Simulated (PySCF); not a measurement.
## Electronic structure of C5H10ClNSi2 in real space

Input file:

```
{"job": {"kind": "nmr", "xc": "PBE0", "basis": "pcSseg-1"}, "charge": 0, "multiplicity": 1}
C      2.904861    -1.765562    -0.772883
C      2.059270    -1.243351    -0.095131
Si     0.739769    -0.374070     0.887112
C     -0.779802    -1.513766     1.039740
Si    -2.135401    -0.674958     0.020161
Cl    -2.731382    -1.804067    -1.550741
C     -1.205615     0.871508    -0.608274
N      0.047918     0.988537     0.105838
C      0.818275     2.150163    -0.245101
H      3.644921    -2.235057    -1.356227
H      1.316264     0.068365     2.162335
H     -0.548264    -2.513676     0.681932
H     -1.069591    -1.618860     2.081021
H     -3.329264    -0.308155     0.785600
H     -1.022862     0.815723    -1.691575
H     -1.787247     1.787103    -0.445580
H      1.714790     2.189334     0.368618
H      0.232300     3.059019    -0.075132
H      1.121257     2.131022    -1.299176
```

Run with:

```sh
OMP_NUM_THREADS=1 python probes_run.py task.json out
```

Geometry: GFN2-xTB.

Level of theory: PBE0/pcSseg-1, SCF density, gas phase, non-relativistic (PySCF 2.14.0).

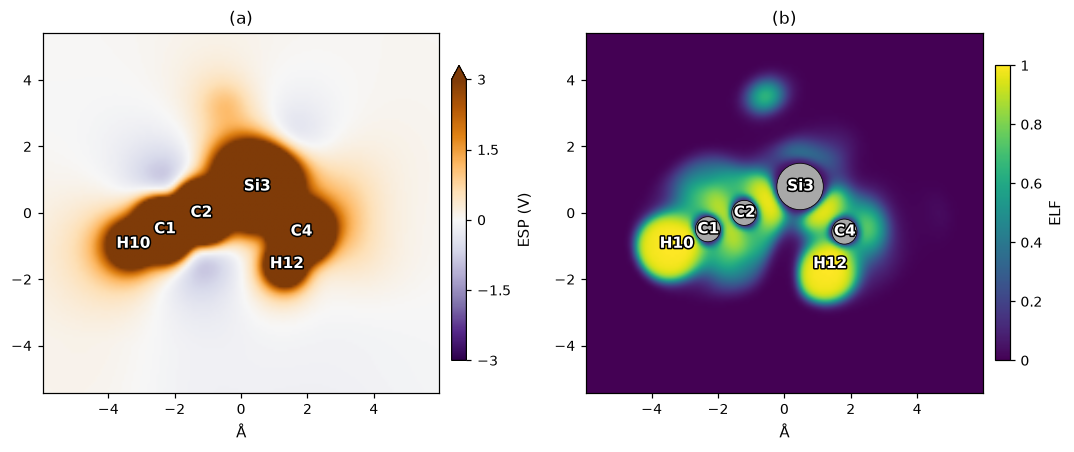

Figure 1. (a) molecular electrostatic potential; (b) electron localisation function on the plane of atoms C2, Si3 and C4. Grey discs cover the atomic cores in the ELF map.

### Describe what can be read from this map.

- The plane passes through C, Si and H nuclei.
- C–C (1.20 Å): the ELF peaks at about 0.85 between the atoms (a multiple bond).
- C–Si (1.86 Å): the ELF peaks at about 0.95 between the atoms: localised, covalent bonding.
- C–H (1.05 Å): the ELF climbs to about 1 towards the hydrogen, as it does in any bond to H: an ordinary covalent bond to hydrogen.
- C–Si (1.91 Å): the ELF peaks at about 0.95 between the atoms (localised, covalent bonding).
- In this plane, outside the dense part of the molecule, the potential is most negative (−0.8 V) near C1.

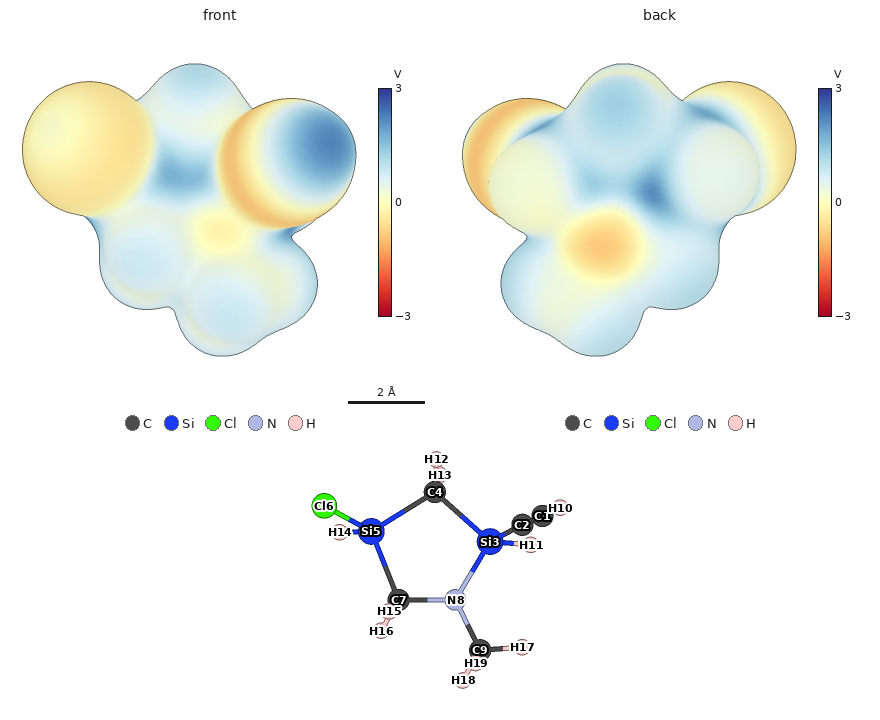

Figure 2. The electrostatic potential painted on the density surface at 0.004 e/bohr³, seen from the front and from behind; red is negative and blue positive. The bare structure is drawn below in the same view.

### Which sites attract a positive test charge, and which a negative one?

A positive charge is drawn to the negative regions and a negative charge to the positive ones. The most negative region (about −0.9 V) lies over C1, C2 and N8, the most positive (about +2.1 V) over Si5 and H10.

### How polar is the molecule by this calculation?

Its dipole moment is 1.37 D.

Run time: the PBE0/pcSseg-1 NMR shielding run behind this (19 atoms in its input) took 68 s on one thread of Arm Neoverse V1, with a peak memory of 1 GiB. The host was shared, so the time is rough.
